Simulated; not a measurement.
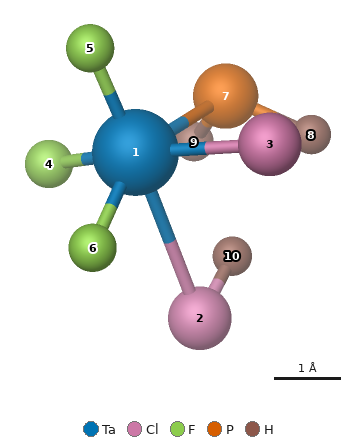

**Figure 1.** The structure as given in the input (ball-and-stick view, seen at a tilt; atoms are numbered from 1 in the order of the input). Sticks mark near contacts. Bond lengths as drawn: Cl–H 1.32 Å, Cl–Ta 2.34 to 2.97 Å, F–Ta 1.86 to 1.89 Å, H–P 1.43 to 1.44 Å and P–Ta 2.59 Å.

# TaPH3Cl2F3: molecular dynamics (part 1 of 4)

- system: TaPH3Cl2F3
- method: RKS PBE-D4/def2-SVP

It belongs to a series of runs on one base structure; here: dynamics from the highest image of the converged band. Figures and captions count atoms from 1; the log counts them from 0 in places.

## The input
```yaml
crystal:
  periodic: [false, false, false]
  atoms:
    - { symbol: Ta, position_ang: [-0.244718, 0.280157, 0.345813] }
    - { symbol: Cl, position_ang: [2.644088, -0.397175, 0.256812] }
    - { symbol: Cl, position_ang: [-0.215091, -0.415351, 2.575158] }
    - { symbol: F, position_ang: [0.176746, 1.145668, -1.285377] }
    - { symbol: F, position_ang: [-2.045938, 0.757013, 0.313105] }
    - { symbol: F, position_ang: [-0.043241, -1.454577, -0.373517] }
    - { symbol: P, position_ang: [0.842686, 2.424405, 1.302834] }
    - { symbol: H, position_ang: [1.735401, 2.067441, 2.366066] }
    - { symbol: H, position_ang: [1.840474, 2.843032, 0.358101] }
    - { symbol: H, position_ang: [2.612295, 0.829188, 0.755806] }
basis:
  gaussian: { orbitals: def2-SVP }
hamiltonian:
  xc: pbe
  dispersion: d4
md:
  timestep: 0.5
  n_steps: 200
  ensemble: nve
  temperature: 300.0
  initial_velocities: maxwell_boltzmann
  seed: 10215
```

Command:
```bash
dft run input.yaml --threads 4 --pin off --max-ram 5120MiB --backend cpu --events-out ev --progress --plain --runs-dir out
```

## The program's output
```
Engine: dft, aarch64-unknown-linux-gnu
Functional definition: PBE
  parameter kappa = 0.804
  parameter beta = 0.06672455060314922
  exchange = pbe_x(kappa = kappa, mu = beta*pi^2/3)
  correlation = pbe_c(beta = beta)
1519 factors; their error is unknown
mean field evaluation 1: about -44047.9618 eV, gradient 6.0e1 eV
mean field evaluation 2: about -43937.5139 eV, gradient 2.6e2 eV
mean field evaluation 4: about -44053.1674 eV, gradient 2.7e1 eV
mean field evaluation 8: about -44054.4174 eV, gradient 3.4e-1 eV
mean field evaluation 16: about -44054.3376 eV, gradient 1.0e-3 eV
mean field -44054.33759576 eV, -1618.9670455415 hartree, gradient 5.0e-5 eV, S^2 0.000000; 0 other end points of the search recorded, 0 dependent functions left out
the calculation of the forces begins
reference -44054.33765795 eV, -1618.9670478269 hartree; 46, 46 occupied and 97, 97 virtual orbitals, 1519 factors
md step     0: t =     0.00 fs  T =   300.0 K  F+E_penalty+E_count = -44054.65683878 eV  E_kin = 0.310224 eV  conserved = -44054.34661478 eV  (32 SCF iters)
these checks for a lower state are left out or cut short: starts, cluster_reference, orbital_swaps, neighbouring_geometries, increment
1519 factors; their error is unknown
mean field -44054.33328547 eV, -1618.9668871415 hartree, gradient 1.7e-5 eV, S^2 0.000000; 0 other end points of the search recorded, 0 dependent functions left out
the calculation of the forces begins
reference -44054.33334767 eV, -1618.9668894272 hartree; 46, 46 occupied and 97, 97 virtual orbitals, 1519 factors
md step     1: t =     0.50 fs  T =   296.1 K  F+E_penalty+E_count = -44054.65276841 eV  E_kin = 0.306222 eV  conserved = -44054.34654661 eV  (32 SCF iters, 3 dispersion substeps)
[... from here on the SCF iterations and repeated set-up lines of each step are left out, up to the last step ...]
md step     2: t =     1.00 fs  T =   285.1 K  F+E_penalty+E_count = -44054.64121806 eV  E_kin = 0.294822 eV  conserved = -44054.34639590 eV  (32 SCF iters, 3 dispersion substeps)
md step     3: t =     1.50 fs  T =   269.1 K  F+E_penalty+E_count = -44054.62450729 eV  E_kin = 0.278312 eV  conserved = -44054.34619530 eV  (33 SCF iters, 3 dispersion substeps)
md step     4: t =     2.00 fs  T =   251.2 K  F+E_penalty+E_count = -44054.60576278 eV  E_kin = 0.259779 eV  conserved = -44054.34598415 eV  (33 SCF iters, 3 dispersion substeps)
md step     5: t =     2.50 fs  T =   234.5 K  F+E_penalty+E_count = -44054.58829258 eV  E_kin = 0.242489 eV  conserved = -44054.34580313 eV  (32 SCF iters, 3 dispersion substeps)
md step     6: t =     3.00 fs  T =   221.7 K  F+E_penalty+E_count = -44054.57494095 eV  E_kin = 0.229254 eV  conserved = -44054.34568707 eV  (31 SCF iters, 3 dispersion substeps)
md step     7: t =     3.50 fs  T =   214.6 K  F+E_penalty+E_count = -44054.56753833 eV  E_kin = 0.221881 eV  conserved = -44054.34565693 eV  (31 SCF iters, 3 dispersion substeps)
md step     8: t =     4.00 fs  T =   213.6 K  F+E_penalty+E_count = -44054.56657074 eV  E_kin = 0.220857 eV  conserved = -44054.34571383 eV  (32 SCF iters, 3 dispersion substeps)
md step     9: t =     4.50 fs  T =   217.9 K  F+E_penalty+E_count = -44054.57115510 eV  E_kin = 0.225316 eV  conserved = -44054.34583951 eV  (33 SCF iters, 3 dispersion substeps)
md step    10: t =     5.00 fs  T =   225.6 K  F+E_penalty+E_count = -44054.57931732 eV  E_kin = 0.233315 eV  conserved = -44054.34600222 eV  (33 SCF iters, 3 dispersion substeps)
md step    11: t =     5.50 fs  T =   234.3 K  F+E_penalty+E_count = -44054.58847976 eV  E_kin = 0.242313 eV  conserved = -44054.34616696 eV  (32 SCF iters, 3 dispersion substeps)
md step    12: t =     6.00 fs  T =   241.5 K  F+E_penalty+E_count = -44054.59601120 eV  E_kin = 0.249707 eV  conserved = -44054.34630384 eV  (32 SCF iters, 3 dispersion substeps)
md step    13: t =     6.50 fs  T =   245.0 K  F+E_penalty+E_count = -44054.59970764 eV  E_kin = 0.253316 eV  conserved = -44054.34639204 eV  (32 SCF iters, 3 dispersion substeps)
md step    14: t =     7.00 fs  T =   243.4 K  F+E_penalty+E_count = -44054.59813151 eV  E_kin = 0.251711 eV  conserved = -44054.34642083 eV  (32 SCF iters, 3 dispersion substeps)
md step    15: t =     7.50 fs  T =   236.4 K  F+E_penalty+E_count = -44054.59079442 eV  E_kin = 0.244407 eV  conserved = -44054.34638745 eV  (33 SCF iters, 3 dispersion substeps)
md step    16: t =     8.00 fs  T =   224.3 K  F+E_penalty+E_count = -44054.57820757 eV  E_kin = 0.231911 eV  conserved = -44054.34629631 eV  (32 SCF iters, 3 dispersion substeps)
md step    17: t =     8.50 fs  T =   208.6 K  F+E_penalty+E_count = -44054.56181515 eV  E_kin = 0.215658 eV  conserved = -44054.34615759 eV  (32 SCF iters, 3 dispersion substeps)
md step    18: t =     9.00 fs  T =   191.3 K  F+E_penalty+E_count = -44054.54381305 eV  E_kin = 0.197822 eV  conserved = -44054.34599127 eV  (33 SCF iters, 3 dispersion substeps)
md step    19: t =     9.50 fs  T =   175.0 K  F+E_penalty+E_count = -44054.52682623 eV  E_kin = 0.181000 eV  conserved = -44054.34582604 eV  (34 SCF iters, 3 dispersion substeps)
md step    20: t =    10.00 fs  T =   162.2 K  F+E_penalty+E_count = -44054.51345239 eV  E_kin = 0.167757 eV  conserved = -44054.34569566 eV  (33 SCF iters, 3 dispersion substeps)
md step    21: t =    10.50 fs  T =   154.8 K  F+E_penalty+E_count = -44054.50573340 eV  E_kin = 0.160103 eV  conserved = -44054.34563055 eV  (33 SCF iters, 3 dispersion substeps)
md step    22: t =    11.00 fs  T =   153.8 K  F+E_penalty+E_count = -44054.50468531 eV  E_kin = 0.159038 eV  conserved = -44054.34564748 eV  (34 SCF iters, 3 dispersion substeps)
md step    23: t =    11.50 fs  T =   158.9 K  F+E_penalty+E_count = -44054.51004042 eV  E_kin = 0.164297 eV  conserved = -44054.34574315 eV  (33 SCF iters, 3 dispersion substeps)
md step    24: t =    12.00 fs  T =   168.7 K  F+E_penalty+E_count = -44054.52029882 eV  E_kin = 0.174404 eV  conserved = -44054.34589487 eV  (33 SCF iters, 3 dispersion substeps)
md step    25: t =    12.50 fs  T =   180.8 K  F+E_penalty+E_count = -44054.53307483 eV  E_kin = 0.187007 eV  conserved = -44054.34606826 eV  (33 SCF iters, 3 dispersion substeps)
md step    26: t =    13.00 fs  T =   192.8 K  F+E_penalty+E_count = -44054.54562278 eV  E_kin = 0.199394 eV  conserved = -44054.34622877 eV  (34 SCF iters, 3 dispersion substeps)
md step    27: t =    13.50 fs  T =   202.1 K  F+E_penalty+E_count = -44054.55538343 eV  E_kin = 0.209036 eV  conserved = -44054.34634783 eV  (33 SCF iters, 3 dispersion substeps)
md step    28: t =    14.00 fs  T =   207.0 K  F+E_penalty+E_count = -44054.56043706 eV  E_kin = 0.214030 eV  conserved = -44054.34640736 eV  (33 SCF iters, 3 dispersion substeps)
md step    29: t =    14.50 fs  T =   206.4 K  F+E_penalty+E_count = -44054.55980164 eV  E_kin = 0.213402 eV  conserved = -44054.34639973 eV  (33 SCF iters, 3 dispersion substeps)
md step    30: t =    15.00 fs  T =   200.4 K  F+E_penalty+E_count = -44054.55356440 eV  E_kin = 0.207238 eV  conserved = -44054.34632658 eV  (34 SCF iters, 3 dispersion substeps)
md step    31: t =    15.50 fs  T =   190.2 K  F+E_penalty+E_count = -44054.54285001 eV  E_kin = 0.196649 eV  conserved = -44054.34620059 eV  (33 SCF iters, 3 dispersion substeps)
md step    32: t =    16.00 fs  T =   177.5 K  F+E_penalty+E_count = -44054.52961766 eV  E_kin = 0.183573 eV  conserved = -44054.34604503 eV  (32 SCF iters, 3 dispersion substeps)
md step    33: t =    16.50 fs  T =   164.8 K  F+E_penalty+E_count = -44054.51629329 eV  E_kin = 0.170403 eV  conserved = -44054.34589078 eV  (33 SCF iters, 3 dispersion substeps)
md step    34: t =    17.00 fs  T =   154.3 K  F+E_penalty+E_count = -44054.50527986 eV  E_kin = 0.159509 eV  conserved = -44054.34577122 eV  (34 SCF iters, 3 dispersion substeps)
md step    35: t =    17.50 fs  T =   147.7 K  F+E_penalty+E_count = -44054.49843898 eV  E_kin = 0.152726 eV  conserved = -44054.34571278 eV  (33 SCF iters, 3 dispersion substeps)
md step    36: t =    18.00 fs  T =   146.0 K  F+E_penalty+E_count = -44054.49668225 eV  E_kin = 0.150956 eV  conserved = -44054.34572633 eV  (33 SCF iters, 3 dispersion substeps)
md step    37: t =    18.50 fs  T =   148.9 K  F+E_penalty+E_count = -44054.49979988 eV  E_kin = 0.153996 eV  conserved = -44054.34580414 eV  (33 SCF iters, 3 dispersion substeps)
md step    38: t =    19.00 fs  T =   155.4 K  F+E_penalty+E_count = -44054.50657953 eV  E_kin = 0.160658 eV  conserved = -44054.34592171 eV  (33 SCF iters, 3 dispersion substeps)
md step    39: t =    19.50 fs  T =   163.6 K  F+E_penalty+E_count = -44054.51517413 eV  E_kin = 0.169126 eV  conserved = -44054.34604829 eV  (33 SCF iters, 3 dispersion substeps)
md step    40: t =    20.00 fs  T =   171.6 K  F+E_penalty+E_count = -44054.52358324 eV  E_kin = 0.177428 eV  conserved = -44054.34615511 eV  (33 SCF iters, 3 dispersion substeps)
md step    41: t =    20.50 fs  T =   177.8 K  F+E_penalty+E_count = -44054.53010160 eV  E_kin = 0.183879 eV  conserved = -44054.34622275 eV  (33 SCF iters, 3 dispersion substeps)
md step    42: t =    21.00 fs  T =   181.2 K  F+E_penalty+E_count = -44054.53362182 eV  E_kin = 0.187377 eV  conserved = -44054.34624511 eV  (33 SCF iters, 3 dispersion substeps)
md step    43: t =    21.50 fs  T =   181.3 K  F+E_penalty+E_count = -44054.53374427 eV  E_kin = 0.187518 eV  conserved = -44054.34622648 eV  (33 SCF iters, 3 dispersion substeps)
md step    44: t =    22.00 fs  T =   178.5 K  F+E_penalty+E_count = -44054.53072104 eV  E_kin = 0.184543 eV  conserved = -44054.34617817 eV  (33 SCF iters, 3 dispersion substeps)
md step    45: t =    22.50 fs  T =   173.3 K  F+E_penalty+E_count = -44054.52529025 eV  E_kin = 0.179177 eV  conserved = -44054.34611351 eV  (34 SCF iters, 3 dispersion substeps)
md step    46: t =    23.00 fs  T =   166.7 K  F+E_penalty+E_count = -44054.51846959 eV  E_kin = 0.172425 eV  conserved = -44054.34604473 eV  (34 SCF iters, 3 dispersion substeps)
md step    47: t =    23.50 fs  T =   159.9 K  F+E_penalty+E_count = -44054.51136050 eV  E_kin = 0.165379 eV  conserved = -44054.34598133 eV  (33 SCF iters, 3 dispersion substeps)
md step    48: t =    24.00 fs  T =   153.8 K  F+E_penalty+E_count = -44054.50499301 eV  E_kin = 0.159063 eV  conserved = -44054.34592956 eV  (33 SCF iters, 3 dispersion substeps)
md step    49: t =    24.50 fs  T =   149.2 K  F+E_penalty+E_count = -44054.50021894 eV  E_kin = 0.154326 eV  conserved = -44054.34589292 eV  (33 SCF iters, 3 dispersion substeps)
md step    50: t =    25.00 fs  T =   146.8 K  F+E_penalty+E_count = -44054.49764614 eV  E_kin = 0.151772 eV  conserved = -44054.34587377 eV  (33 SCF iters, 3 dispersion substeps)
md step    51: t =    25.50 fs  T =   146.7 K  F+E_penalty+E_count = -44054.49759558 eV  E_kin = 0.151722 eV  conserved = -44054.34587392 eV  (32 SCF iters, 3 dispersion substeps)
md step    52: t =    26.00 fs  T =   149.1 K  F+E_penalty+E_count = -44054.50006923 eV  E_kin = 0.154174 eV  conserved = -44054.34589535 eV  (33 SCF iters, 3 dispersion substeps)
md step    53: t =    26.50 fs  T =   153.6 K  F+E_penalty+E_count = -44054.50472408 eV  E_kin = 0.158785 eV  conserved = -44054.34593881 eV  (33 SCF iters, 3 dispersion substeps)
md step    54: t =    27.00 fs  T =   159.4 K  F+E_penalty+E_count = -44054.51086847 eV  E_kin = 0.164867 eV  conserved = -44054.34600188 eV  (33 SCF iters, 3 dispersion substeps)
md step    55: t =    27.50 fs  T =   165.8 K  F+E_penalty+E_count = -44054.51750903 eV  E_kin = 0.171432 eV  conserved = -44054.34607713 eV  (33 SCF iters, 3 dispersion substeps)
md step    56: t =    28.00 fs  T =   171.5 K  F+E_penalty+E_count = -44054.52347710 eV  E_kin = 0.177326 eV  conserved = -44054.34615104 eV  (33 SCF iters, 3 dispersion substeps)
md step    57: t =    28.50 fs  T =   175.5 K  F+E_penalty+E_count = -44054.52764346 eV  E_kin = 0.181438 eV  conserved = -44054.34620572 eV  (32 SCF iters, 3 dispersion substeps)
md step    58: t =    29.00 fs  T =   176.9 K  F+E_penalty+E_count = -44054.52919057 eV  E_kin = 0.182966 eV  conserved = -44054.34622441 eV  (33 SCF iters, 3 dispersion substeps)
md step    59: t =    29.50 fs  T =   175.7 K  F+E_penalty+E_count = -44054.52786489 eV  E_kin = 0.181668 eV  conserved = -44054.34619735 eV  (33 SCF iters, 3 dispersion substeps)
md step    60: t =    30.00 fs  T =   172.1 K  F+E_penalty+E_count = -44054.52411256 eV  E_kin = 0.177984 eV  conserved = -44054.34612824 eV  (34 SCF iters, 3 dispersion substeps)
md step    61: t =    30.50 fs  T =   167.3 K  F+E_penalty+E_count = -44054.51901301 eV  E_kin = 0.172978 eV  conserved = -44054.34603546 eV  (33 SCF iters, 3 dispersion substeps)
md step    62: t =    31.00 fs  T =   162.5 K  F+E_penalty+E_count = -44054.51399088 eV  E_kin = 0.168043 eV  conserved = -44054.34594760 eV  (33 SCF iters, 3 dispersion substeps)
md step    63: t =    31.50 fs  T =   159.1 K  F+E_penalty+E_count = -44054.51037616 eV  E_kin = 0.164482 eV  conserved = -44054.34589411 eV  (32 SCF iters, 3 dispersion substeps)
md step    64: t =    32.00 fs  T =   157.7 K  F+E_penalty+E_count = -44054.50895884 eV  E_kin = 0.163065 eV  conserved = -44054.34589371 eV  (33 SCF iters, 3 dispersion substeps)
md step    65: t =    32.50 fs  T =   158.4 K  F+E_penalty+E_count = -44054.50970804 eV  E_kin = 0.163761 eV  conserved = -44054.34594684 eV  (33 SCF iters, 3 dispersion substeps)
md step    66: t =    33.00 fs  T =   160.3 K  F+E_penalty+E_count = -44054.51176704 eV  E_kin = 0.165731 eV  conserved = -44054.34603585 eV  (33 SCF iters, 3 dispersion substeps)
md step    67: t =    33.50 fs  T =   162.1 K  F+E_penalty+E_count = -44054.51372342 eV  E_kin = 0.167591 eV  conserved = -44054.34613193 eV  (33 SCF iters, 3 dispersion substeps)
md step    68: t =    34.00 fs  T =   162.3 K  F+E_penalty+E_count = -44054.51404695 eV  E_kin = 0.167840 eV  conserved = -44054.34620664 eV  (33 SCF iters, 3 dispersion substeps)
md step    69: t =    34.50 fs  T =   159.8 K  F+E_penalty+E_count = -44054.51153271 eV  E_kin = 0.165292 eV  conserved = -44054.34624037 eV  (33 SCF iters, 3 dispersion substeps)
md step    70: t =    35.00 fs  T =   154.1 K  F+E_penalty+E_count = -44054.50561429 eV  E_kin = 0.159389 eV  conserved = -44054.34622566 eV  (33 SCF iters, 3 dispersion substeps)
md step    71: t =    35.50 fs  T =   145.4 K  F+E_penalty+E_count = -44054.49648302 eV  E_kin = 0.150316 eV  conserved = -44054.34616748 eV  (34 SCF iters, 3 dispersion substeps)
md step    72: t =    36.00 fs  T =   134.4 K  F+E_penalty+E_count = -44054.48501856 eV  E_kin = 0.138940 eV  conserved = -44054.34607901 eV  (34 SCF iters, 3 dispersion substeps)
md step    73: t =    36.50 fs  T =   122.4 K  F+E_penalty+E_count = -44054.47258941 eV  E_kin = 0.126612 eV  conserved = -44054.34597725 eV  (35 SCF iters, 3 dispersion substeps)
md step    74: t =    37.00 fs  T =   111.1 K  F+E_penalty+E_count = -44054.46079187 eV  E_kin = 0.114913 eV  conserved = -44054.34587847 eV  (34 SCF iters, 3 dispersion substeps)
md step    75: t =    37.50 fs  T =   101.9 K  F+E_penalty+E_count = -44054.45118851 eV  E_kin = 0.105392 eV  conserved = -44054.34579637 eV  (33 SCF iters, 3 dispersion substeps)
md step    76: t =    38.00 fs  T =    96.1 K  F+E_penalty+E_count = -44054.44508322 eV  E_kin = 0.099342 eV  conserved = -44054.34574135 eV  (33 SCF iters, 3 dispersion substeps)
md step    77: t =    38.50 fs  T =    94.4 K  F+E_penalty+E_count = -44054.44335110 eV  E_kin = 0.097631 eV  conserved = -44054.34572018 eV  (33 SCF iters, 3 dispersion substeps)
md step    78: t =    39.00 fs  T =    97.3 K  F+E_penalty+E_count = -44054.44632898 eV  E_kin = 0.100593 eV  conserved = -44054.34573572 eV  (33 SCF iters, 3 dispersion substeps)
md step    79: t =    39.50 fs  T =   104.4 K  F+E_penalty+E_count = -44054.45376748 eV  E_kin = 0.107980 eV  conserved = -44054.34578746 eV  (33 SCF iters, 3 dispersion substeps)
md step    80: t =    40.00 fs  T =   115.0 K  F+E_penalty+E_count = -44054.46484178 eV  E_kin = 0.118971 eV  conserved = -44054.34587104 eV  (32 SCF iters, 3 dispersion substeps)
md step    81: t =    40.50 fs  T =   127.9 K  F+E_penalty+E_count = -44054.47822438 eV  E_kin = 0.132246 eV  conserved = -44054.34597846 eV  (34 SCF iters, 3 dispersion substeps)
md step    82: t =    41.00 fs  T =   141.3 K  F+E_penalty+E_count = -44054.49222126 eV  E_kin = 0.146124 eV  conserved = -44054.34609765 eV  (32 SCF iters, 3 dispersion substeps)
md step    83: t =    41.50 fs  T =   153.5 K  F+E_penalty+E_count = -44054.50497308 eV  E_kin = 0.158761 eV  conserved = -44054.34621215 eV  (33 SCF iters, 3 dispersion substeps)
md step    84: t =    42.00 fs  T =   162.9 K  F+E_penalty+E_count = -44054.51471752 eV  E_kin = 0.168414 eV  conserved = -44054.34630317 eV  (33 SCF iters, 3 dispersion substeps)
md step    85: t =    42.50 fs  T =   168.0 K  F+E_penalty+E_count = -44054.52008836 eV  E_kin = 0.173737 eV  conserved = -44054.34635178 eV  (33 SCF iters, 3 dispersion substeps)
md step    86: t =    43.00 fs  T =   168.3 K  F+E_penalty+E_count = -44054.52040928 eV  E_kin = 0.174066 eV  conserved = -44054.34634301 eV  (33 SCF iters, 3 dispersion substeps)
md step    87: t =    43.50 fs  T =   164.1 K  F+E_penalty+E_count = -44054.51591528 eV  E_kin = 0.169643 eV  conserved = -44054.34627180 eV  (33 SCF iters, 3 dispersion substeps)
md step    88: t =    44.00 fs  T =   156.3 K  F+E_penalty+E_count = -44054.50781898 eV  E_kin = 0.161672 eV  conserved = -44054.34614684 eV  (33 SCF iters, 3 dispersion substeps)
md step    89: t =    44.50 fs  T =   147.1 K  F+E_penalty+E_count = -44054.49815711 eV  E_kin = 0.152164 eV  conserved = -44054.34599265 eV  (33 SCF iters, 3 dispersion substeps)
md step    90: t =    45.00 fs  T =   138.8 K  F+E_penalty+E_count = -44054.48939846 eV  E_kin = 0.143553 eV  conserved = -44054.34584540 eV  (33 SCF iters, 3 dispersion substeps)
md step    91: t =    45.50 fs  T =   133.6 K  F+E_penalty+E_count = -44054.48387990 eV  E_kin = 0.138137 eV  conserved = -44054.34574298 eV  (33 SCF iters, 3 dispersion substeps)
md step    92: t =    46.00 fs  T =   133.0 K  F+E_penalty+E_count = -44054.48322044 eV  E_kin = 0.137507 eV  conserved = -44054.34571311 eV  (33 SCF iters, 3 dispersion substeps)
md step    93: t =    46.50 fs  T =   137.5 K  F+E_penalty+E_count = -44054.48789825 eV  E_kin = 0.142135 eV  conserved = -44054.34576316 eV  (33 SCF iters, 3 dispersion substeps)
md step    94: t =    47.00 fs  T =   146.3 K  F+E_penalty+E_count = -44054.49713752 eV  E_kin = 0.151259 eV  conserved = -44054.34587819 eV  (33 SCF iters, 3 dispersion substeps)
md step    95: t =    47.50 fs  T =   157.7 K  F+E_penalty+E_count = -44054.50913978 eV  E_kin = 0.163114 eV  conserved = -44054.34602608 eV  (33 SCF iters, 3 dispersion substeps)
md step    96: t =    48.00 fs  T =   169.6 K  F+E_penalty+E_count = -44054.52157441 eV  E_kin = 0.175405 eV  conserved = -44054.34616970 eV  (33 SCF iters, 3 dispersion substeps)
md step    97: t =    48.50 fs  T =   179.8 K  F+E_penalty+E_count = -44054.53215687 eV  E_kin = 0.185880 eV  conserved = -44054.34627699 eV  (32 SCF iters, 3 dispersion substeps)
md step    98: t =    49.00 fs  T =   186.5 K  F+E_penalty+E_count = -44054.53914681 eV  E_kin = 0.192818 eV  conserved = -44054.34632898 eV  (33 SCF iters, 3 dispersion substeps)
```

Run time: the PBE-D4/def2-SVP dynamics run behind this (10 atoms in its input) took 7.8 min of wall time on 4 threads of Arm Neoverse V1, with a peak memory of 0.22 GiB. The host was shared with other jobs. The program was a development build.
